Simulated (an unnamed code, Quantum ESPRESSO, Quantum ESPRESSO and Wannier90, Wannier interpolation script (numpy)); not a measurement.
# free-standing square Pt monolayer, spacing 3.288 A: anomalous Hall and Nernst conductivities from Wannier functions

How large a transverse current does the Berry curvature of free-standing square Pt monolayer, spacing 3.288 A drive, and how does it follow the filling?

Program: Quantum ESPRESSO and Wannier90. Level of theory: PBE, plane waves, spinors with spin–orbit coupling; Wannier interpolation. Results are calculated unless marked as measured.

## 1. Starting point

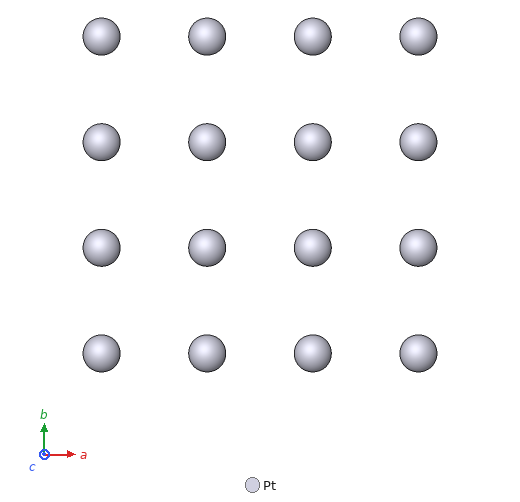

The cell as given, from above (platinum light grey). 3×3×1 cells are drawn. Some periodic images of atoms are drawn too.

The cell holds 1 atom: 1 Pt. Cell: a = 3.288 Å, b = 3.288 Å, c = 14.000 Å, α = 90.0°, β = 90.0°, γ = 90.0°. model lattice. Vacuum lies along c.

 

## 2. The state with spin–orbit coupling

Without spin–orbit coupling the anomalous Hall conductivity of a collinear magnet vanishes, so the run uses two-component states. It also sets the energy scale for the windows of the Wannier step. With the coupling on, the direction of the moments lowers the symmetry and decides which components may be finite.

Starting order: parallel moments, majority spin along (0.00, 0.00, 1.00).

The input, scf.in:

```
&control
  calculation = 'scf', prefix = 'w', outdir = './tmp', pseudo_dir = './pseudo'
/
&system
  ibrav = 0, nat = 1, ntyp = 1
  ecutwfc = 85
  occupations = 'smearing', smearing = 'fd', degauss = 0.003675
  nbnd = 29
  noncolin = .true., lspinorb = .true.
  starting_magnetization(1) = 0.050, angle1(1) = 0.0000, angle2(1) = 0.0000
/
&electrons
  conv_thr = 1e-09, mixing_beta = 0.4, mixing_mode = 'local-TF', electron_maxstep = 100
/
CELL_PARAMETERS angstrom
 3.28800000 0.00000000 0.00000000
 0.00000000 3.28800000 0.00000000
 0.00000000 0.00000000 14.00000000
ATOMIC_SPECIES
 Pt 1.0 Pt.upf
ATOMIC_POSITIONS crystal
 Pt 0.00000000 0.00000000 0.50000000
K_POINTS automatic
 6 6 1 0 0 0
```

Started as:

```sh
$ OMP_NUM_THREADS=1 mpirun -n 2 pw.x -nk 2 -in scf.in > scf.out
```

Log:

```text
[excerpt: banner, timings and solver notes left out]
Program PWSCF v.7.5 starts
     bravais-lattice index     =            0
     lattice parameter (alat)  =       6.2134  a.u.
     unit-cell volume          =    1021.3821 (a.u.)^3
     number of atoms/cell      =            1
     number of atomic types    =            1
     number of electrons       =        18.00
     number of Kohn-Sham states=           29
     kinetic-energy cutoff     =      85.0000  Ry
     charge density cutoff     =     340.0000  Ry
     scf convergence threshold =      1.0E-09
     mixing beta               =       0.4000
     number of iterations used =            8  local-TF  mixing
     Exchange-correlation= PBE
                           (   1   4   3   4   0   0   0)
     Noncollinear calculation with spin-orbit
     celldm(1)=   6.213419  celldm(2)=   0.000000  celldm(3)=   0.000000
     celldm(4)=   0.000000  celldm(5)=   0.000000  celldm(6)=   0.000000
     crystal axes: (cart. coord. in units of alat)
               a(1) = (   1.000000   0.000000   0.000000 )
               a(2) = (   0.000000   1.000000   0.000000 )
               a(3) = (   0.000000   0.000000   4.257908 )
     reciprocal axes: (cart. coord. in units 2 pi/alat)
               b(1) = (  1.000000  0.000000  0.000000 )
[... cut ...]
     estimated scf accuracy    <       0.00008765 Ry
     total magnetization       =    -0.00     0.00     0.65 Bohr mag/cell
     absolute magnetization    =     0.73 Bohr mag/cell
     iteration #100     ecut=    85.00 Ry     beta= 0.40
     total energy              =    -261.37773411 Ry
     estimated scf accuracy    <       0.00008320 Ry
     total magnetization       =    -0.00    -0.00     0.66 Bohr mag/cell
     absolute magnetization    =     0.73 Bohr mag/cell
     End of self-consistent calculation
     convergence NOT achieved after 100 iterations: stopping
     XML data file, charge density
     Called by init_run:
     Called by electrons:
     Called by c_bands:
     Called by *egterg:
     Called by h_psi:
                                        0.00s GPU  (    1923 calls)
     General routines
     Parallel routines
=------------------------------------------------------------------------------=
   JOB DONE.
=------------------------------------------------------------------------------=
=------------------------------------------------------------------------------=
   JOB DONE.
=------------------------------------------------------------------------------=
```

Wall time 22 min (2 MPI ranks of Intel Xeon at 2.70GHz, shared host).

No converged result was reached; the numbers in the log don't describe the system.

## 3. Summary of results

| Item | Value |
| --- | --- |
| Hall conductivities | none obtained |

The self-consistent run didn't converge, so no Wannier model was built.

[Logs and program files are shortened in this print: banners, set-up blocks, solver, clock and traceback lines can be left out without a mark of their own.]

[Logs are printed without paths, hosts, clocks, repeated set-up lines and the standing remarks that a program may print on its own settings, such as how far it seeks lower states.]

[Hosts, paths, dates, database ids (printed as entryN), source tags and the programs' standing remarks are cut or masked in the printed files.]

[Where a cell is said to come from a database of computed structures, the database is the Materials Project.]

[Lattice constants of own cells that a recipe calls measured were typed without a cited source.]
